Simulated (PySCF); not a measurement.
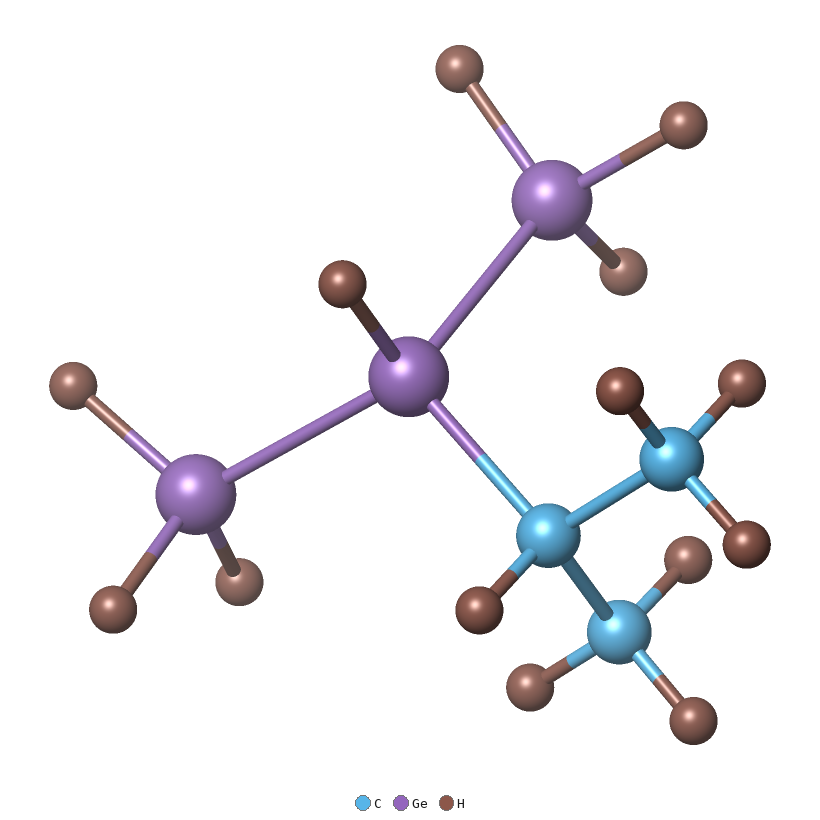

The picture shows a molecular structure as a ball-and-stick model. Every bond is drawn as one stick, whatever its order.

The geometry was computed by an optimisation with GFN2-xTB. No frequency run is at hand to confirm it as a minimum.

Question: What is the molecular formula?

Answer: C₃H₁₄Ge₃, 20 atoms: 3 carbon, 14 hydrogen and 3 germanium.

Question: Which point group does it belong to?

Answer: C1.

Question: Give a SMILES string for it.

Answer: C[CH](C)[GeH]([GeH3])[GeH3]

Question: How many bonds of each kind are drawn?

Answer: 7 C–H, 7 Ge–H, 2 C–C, 2 Ge–Ge, 1 C–Ge.

The parts below concern this one geometry. Atoms keep their numbers from picture to picture.

### Shape

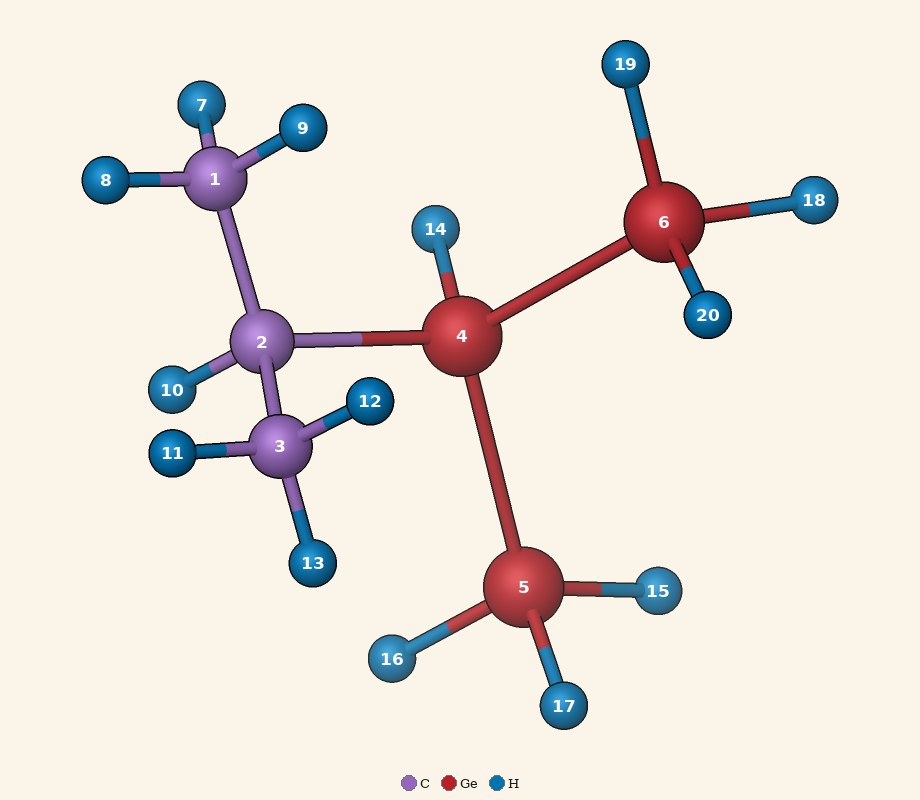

No frequency run is at hand to confirm it as a minimum.

Question: What is the geometry at Ge5?

Answer: Ge5 has 4 neighbours (Ge4 at 2.40, H15 at 1.50, H16 at 1.50, H17 at 1.50 Å); the arrangement is tetrahedral.

Question: What is the geometry at C1?

Answer: C1 has 4 neighbours (C2 at 1.52, H7 at 1.09, H8 at 1.09, H9 at 1.09 Å); the arrangement is tetrahedral.

Question: Describe the coordination of atom 3.

Answer: C3 has 4 neighbours (C2 at 1.52, H11 at 1.09, H12 at 1.09, H13 at 1.09 Å); the arrangement is tetrahedral.

Question: What is the geometry at C2?

Answer: C2 has 4 neighbours (C1 at 1.52, C3 at 1.52, Ge4 at 2.01, H10 at 1.09 Å); the arrangement is tetrahedral.

Question: What is the dihedral angle C1–C2–Ge4–Ge5?

Answer: 173° in size, that is anti.

### Quadrupole coupling

No frequency run is at hand to confirm it as a minimum. Electric field gradients from the ground-state density, PBE0/pcSseg-1 (PySCF 2.14.0), non-relativistic apart from any core potentials.

Give the largest field-gradient component, the quadrupole coupling constant and the asymmetry for 73Ge at Ge4 (Q = −196 mb), 73Ge at Ge5 (Q = −196 mb), 73Ge at Ge6 (Q = −196 mb).

| atom | V_zz (a.u.) | e²qQ/h (MHz) | η |
| --- | --- | --- | --- |
| Ge4 | 0.310 | −14.29 | 0.86 |
| Ge5 | 0.202 | −9.32 | 0.08 |
| Ge6 | 0.194 | −8.94 | 0.09 |

### Electronic properties

No frequency run is at hand to confirm it as a minimum. Properties computed with PBE0/pcSseg-1, gas phase (PySCF 2.14.0).

Question: Estimate the LUMO energy (Kohn–Sham orbital).

Answer: −0.08 eV.

Question: What is the dipole moment?

Answer: 1.17 D.

Question: Give the HOMO energy (Kohn–Sham orbital) at this level.

Answer: −7.89 eV.

### NMR shielding

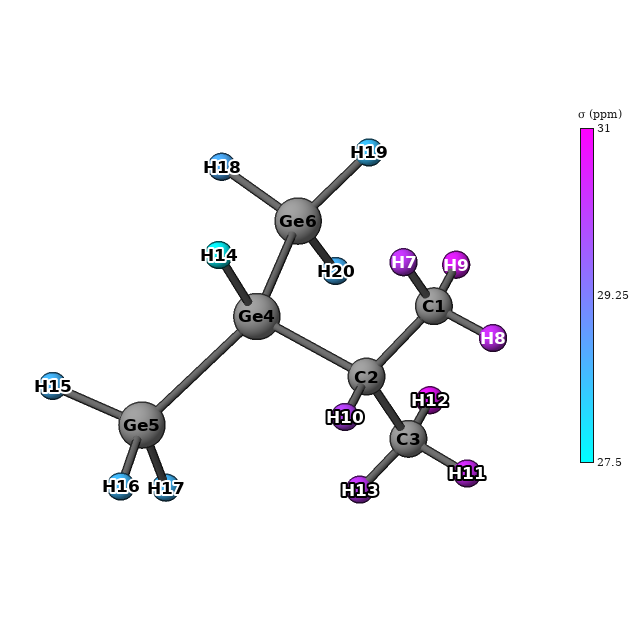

Atoms are coloured by their isotropic NMR shieldings (H only, the others grey). No frequency run is at hand to confirm it as a minimum. Properties computed with GIAO PBE0/pcSseg-1 NMR shielding, non-relativistic, gas phase (PySCF 2.14.0).

Question: Which H atom is the most shielded (lowest chemical shift)?

Answer: H12 (30.71 ppm).

Question: Which H atom is the least shielded (highest chemical shift)?

Answer: H14 (27.60 ppm).

Question: How wide is the range of H shifts?

Answer: 3.11 ppm.

List the isotropic NMR shieldings of the H atoms.

```tsv
atom	σ (ppm)
H7	30.21
H8	30.33
H9	30.60
H10	30.06
H11	30.40
H12	30.71
H13	30.23
H14	27.60
H15	28.46
H16	28.42
H17	28.44
H18	28.59
H19	28.33
H20	28.49
```

The geometry is semi-empirical. Around Ge such bond lengths and angles can be off by a tenth of an ångström or more and by several degrees, and values that hang on the shape move with them.

Run time: the PBE0/pcSseg-1 NMR shielding run behind this (20 atoms in its input) took 55 s of wall time on one thread (processor not recorded).
